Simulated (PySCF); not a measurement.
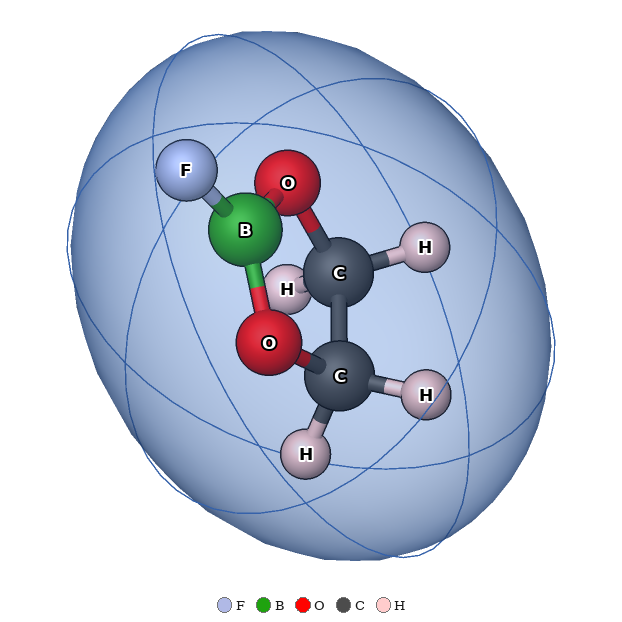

The ellipsoid shows the static dipole polarisability: its half-axes are proportional to the principal values. Computed geometry: PBE0-D3(BJ)/def2-SVP optimisation. No frequency run is at hand to confirm it as a minimum. Computed with PBE/def2-SVPD (PySCF 2.14.0).

### How large and how anisotropic is the polarisability?

Principal values 36.3, 43.5, 50.2 bohr³; mean 43.4 bohr³ (6.43 Å³); anisotropy 12.1 bohr³, so the longest axis is 1.38 times the shortest.

The TDDFT PBE/def2-SVPD run behind this (10 atoms in its input) needed 36 s of wall time on one thread of Arm Neoverse V1, with a peak memory of 0.62 GiB. The host was shared with other jobs, which can slow a run.
